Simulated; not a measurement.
Input

```
crystal:
  periodic: [false, false, false]
  atoms:
    - {symbol: Ti, position_ang: [-0.382070, 0.819844, -1.190118]}
    - {symbol: S, position_ang: [-0.528597, 0.836520, 1.055955]}
    - {symbol: C, position_ang: [0.342956, -0.760195, 1.269658]}
    - {symbol: H, position_ang: [-0.236845, -1.583912, 0.830301]}
    - {symbol: H, position_ang: [0.442138, -0.929028, 2.350472]}
    - {symbol: H, position_ang: [1.346992, -0.723355, 0.823587]}
    - {symbol: F, position_ang: [1.302805, 0.728758, -1.604128]}
    - {symbol: F, position_ang: [-1.146384, 2.249312, -1.784844]}
    - {symbol: F, position_ang: [-1.140985, -0.637944, -1.750872]}
basis:
  gaussian: {orbitals: def2-TZVP, initial_orbitals: start.molden}
hamiltonian: {xc: pbe0, dispersion: d4}
scf: {omitted_lower_state_checks: [starts]}
output: {orbitals: {seedname: orbitals}}
```

Launched as:

```sh
dft run in.yaml --threads 2 --pin off --events-out ev --progress --plain --max-ram 20480MiB --backend cpu
```

Geometry: PBE0-D4/def2-SVP.

The calculation used RKS PBE0-D4/def2-TZVP.

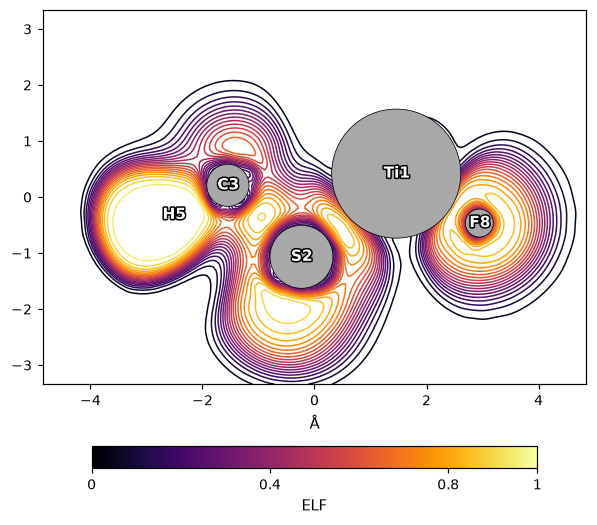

CH3F3STi (Ti(SMe)F3). ELF on the plane of atoms Ti1, S2 and C3. Grey discs cover the atomic cores.

**Describe what can be read from this map.**

The section cuts through Ti, S, C, H and F sites.
Ti–F (1.73 Å): the ELF peaks at about 0.80 in the valence shell of F, 0.5 Å from its nucleus, and drops to about 0.25 between the two atoms.
C–S (1.83 Å): the ELF peaks at about 0.90 between the atoms (a covalent bond).
Ti–S (2.25 Å): the ELF peaks at about 0.90 in the valence shell of S, 0.9 Å from its nucleus, and is about 0.60 at the midpoint.
C–H (1.10 Å): the ELF climbs to about 1 towards the hydrogen, as it does in any bond to H; an ordinary covalent bond to hydrogen.

The PBE0-D4/def2-TZVP single point behind this (9 atoms in its input) took 5.5 s of wall time on 2 threads of AMD EPYC 7R13. The host was shared, so the time is rough. The program was a development build.
